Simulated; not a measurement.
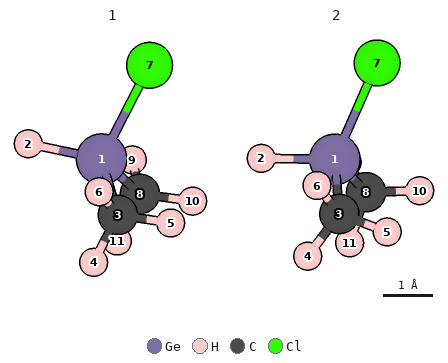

Two geometries of C2H7ClGe, drawn at one scale. One is the start of a relaxation, the other its converged end. The picture is a ball-and-stick view, seen from a free direction.

Theory: RKS B3LYP-D4/def2-SVP. Settings: no spin polarisation; force threshold 0.03 eV/Å; at most 50 steps.

Q: Which geometry has the lower energy?

A: Structure 1 is the relaxed one. The run was meant to prepare an end point of a later path (reaction) calculation, from a guessed geometry; whether the relaxed structure still is that end point isn't judged here. H2 moves most after the best rigid fit: 0.55 Å. By element the largest moves are H 0.55 Å, Ge 0.19 Å, Cl 0.12 Å, C 0.11 Å. Among the contacts that change: Ge1–C3 1.942 → 1.956 Å, Ge1–Cl7 2.185 → 2.197 Å, Ge1–H2 1.533 → 1.544 Å, Ge1–C8 1.949 → 1.955 Å. Bond angles that change, for instance: H2–Ge1–C3 84.8° → 111.9°, Ge1–C3–H5 119.1° → 109.8°, C3–Ge1–C8 120.2° → 112.6°. Over 6 geometry steps the energy falls by 9.88 kcal/mol. The largest force component goes from 1.2 to 0.0037 eV/Å. The run took 11 s on 4 threads of Arm Neoverse V2, on a shared host, peak memory 0.28 GiB.
